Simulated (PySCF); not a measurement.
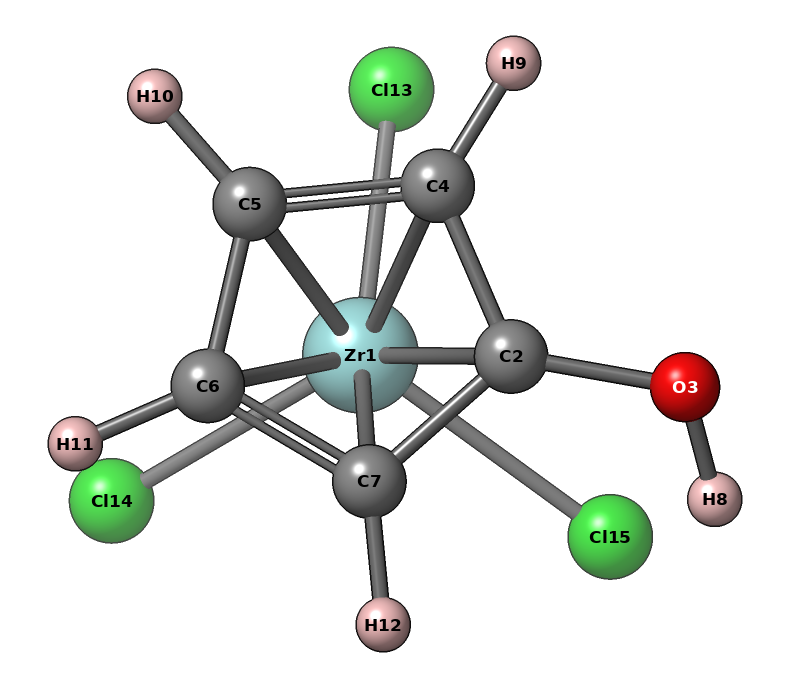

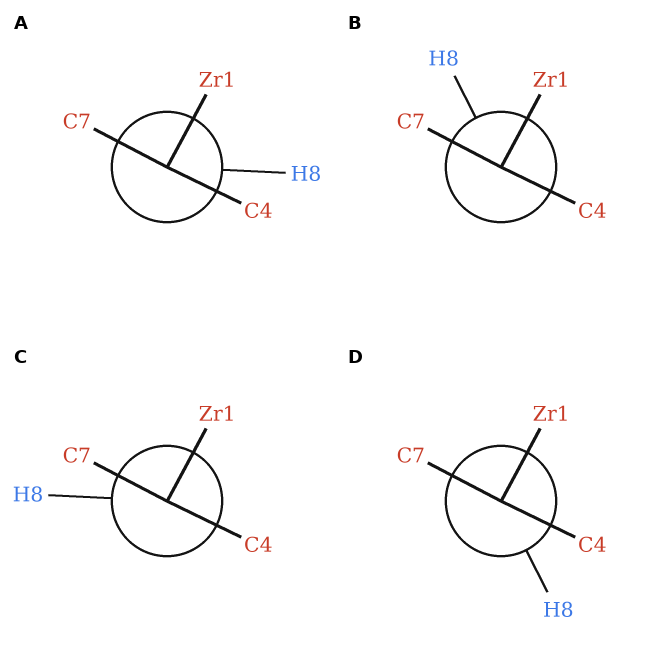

Atoms fade into the background with distance from the viewer. Bonds that would overlap in a projection are set slightly apart. Charge 0, singlet. The computed structure is the end point of a PBE0-D3(BJ)/def2-SVP optimisation. No frequency run is at hand to confirm it as a minimum.

Which Newman projection shows the view along C2–O3, with C2 in front?

B. The torsion angle Zr1–C2–O3–H8 is −55°, synclinal (gauche).

The PBE0-D3(BJ)/def2-SVP geometry optimisation behind this (15 atoms in its input) took 32 min on one thread of Intel Xeon at 2.5 GHz, with a peak memory of 0.97 GiB. The host was shared with other jobs, which can slow a run.
